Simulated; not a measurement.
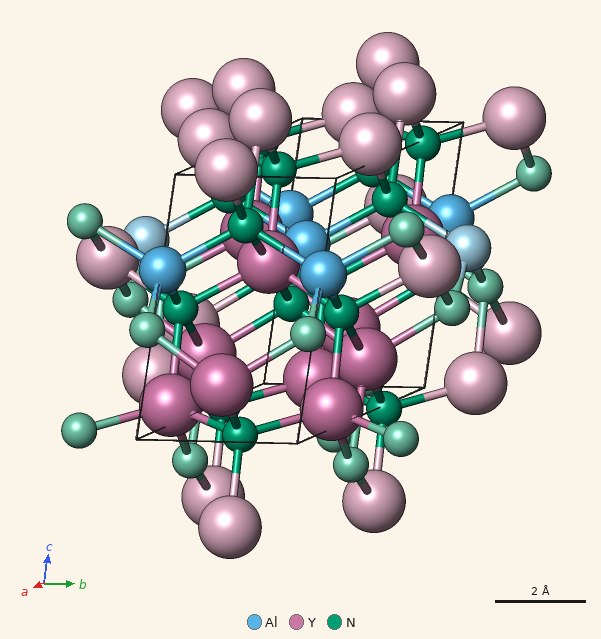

Ball-and-stick representation of a periodic structure, projected slightly off an axis. Thin lines show the conventional unit cell, with boundary atoms drawn in all their periodic places. Bonded atoms from the next cells complete the picture, in fainter colours.

Y$_{3}$AlN$_{4}$, space group Cm (No. 8), a = 12.102 Å, b = 3.715 Å, c = 6.704 Å, α = 90.00°, β = 123.35°, γ = 90.00°. The structure was taken from a structure type filled with these elements by a generator (whether the compound takes this form wasn't checked). Earlier steps of the study may have refined or changed the cell and positions. It went into a calculation with the program.

This one geometry was computed with an electronic-structure code (DFT, plane waves, PAW) at five levels of theory: PBE0, PBE, r2SCAN, HSE06 and PBE with spin-orbit coupling. It was relaxed beforehand with r2SCAN.

Which level gives the highest pressure at this volume, and what does that say about its equilibrium volume?

Highest: PBE (1.4 GPa) and PBE with spin-orbit coupling (1.4 GPa), which points to the largest equilibrium volume. Lowest, with the smallest volume: PBE0 (-1.1 GPa) and HSE06 (-1.1 GPa). Levels within 0.5 GPa of each other can't be told apart.

How does the band gap change with the level of theory?

PBE with spin-orbit coupling: a gap of 1.81 eV, indirect; PBE: a gap of 1.81 eV, indirect; r2SCAN: a gap of 2.21 eV, indirect; HSE06: a gap of 2.82 eV, indirect, though the smallest direct gap is only 5 meV larger; PBE0: a gap of 3.50 eV, direct.

Collect the results in a table.

| level | cutoff (eV) | k-mesh of the run's cell | gap (eV) | pressure (GPa) |
| --- | --- | --- | --- | --- |
| PBE0 | 420 | 4×4×4 | 3.50 | -1.1 |
| PBE | 420 | 8×8×6 | 1.81 | 1.4 |
| r2SCAN | 500 | 8×8×6 | 2.21 | 0.0 |
| HSE06 | 420 | 4×4×4 | 2.82 | -1.1 |
| PBE with spin-orbit coupling | 420 | 8×8×6 | 1.81 | 1.4 |

Gaps are taken on the k-mesh, the band path or extra points of each run.

Time and hardware: 5 timed runs behind this (inputs of 8 atoms) took 13 to 53 s of wall time each (median 44 s), on 2 threads of AMD EPYC 7R13 (Zen 3), plus one NVIDIA H100 GPU for 3 of the runs. Of these: PBE band structure, 21 s on 2 threads; HSE06 single point, 44 s on one NVIDIA H100 GPU, with 2 threads; r2SCAN single point, 46 s on 2 threads; PBE0 single point, 53 s on one NVIDIA H100 GPU, with 2 threads. This isn't a like-for-like benchmark. The hosts were shared, so the times are rough. The program was a development build.
